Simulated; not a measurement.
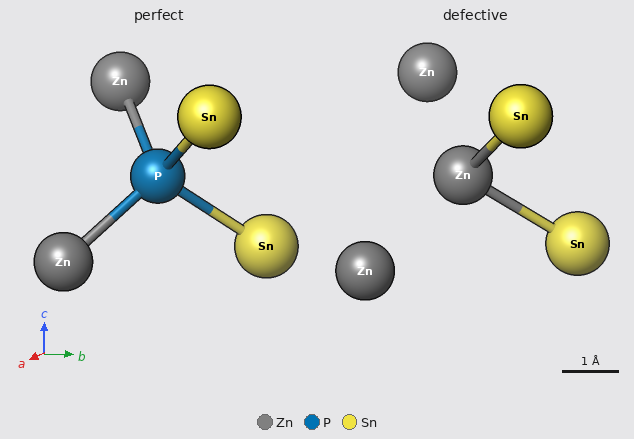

Left: perfect ZnSnP2. Right: the same region with one point defect, after relaxing the atoms in a supercell of 64 sites. The picture is a ball-and-stick view of the atoms within 3.3 Å of one point, seen slightly off an axis.

Method: DFT, PBEsol, PAW, plane waves. Set-up: plane-wave cutoff 420 eV; k-point mesh 1 × 1 × 1; mesh shifted by (0.25, 0.25, 0.25); collinear spin. Fermi-Dirac smearing of 0.01 eV. The axes drawn are those of the host's conventional cell.

Q: What kind of defect was made?

A: A phosphorus atom is replaced by zinc.

The charge state of the cell is 0.

Q: How does the lattice respond?

A: In the host the P atom has 2 Zn at 2.36 Å, 2 Sn at 2.52 Å; the Zn atom ends with 2 Zn at 2.54 to 2.55 Å, 2 Sn at 2.57 to 2.58 Å. Of the host's atoms, a zinc atom moves furthest from its site, by 0.32 Å. The Zn atom itself moves 0.22 Å from where it was put. The cell's net moment is 1.00 μB.

Run time: the PBEsol relaxation behind this (64 atoms in its input) needed 6 s (wall time) on one NVIDIA GB200 GPU, with 8 threads of Arm Neoverse V2. The machine was shared, so the time is rough. The program was a development build.
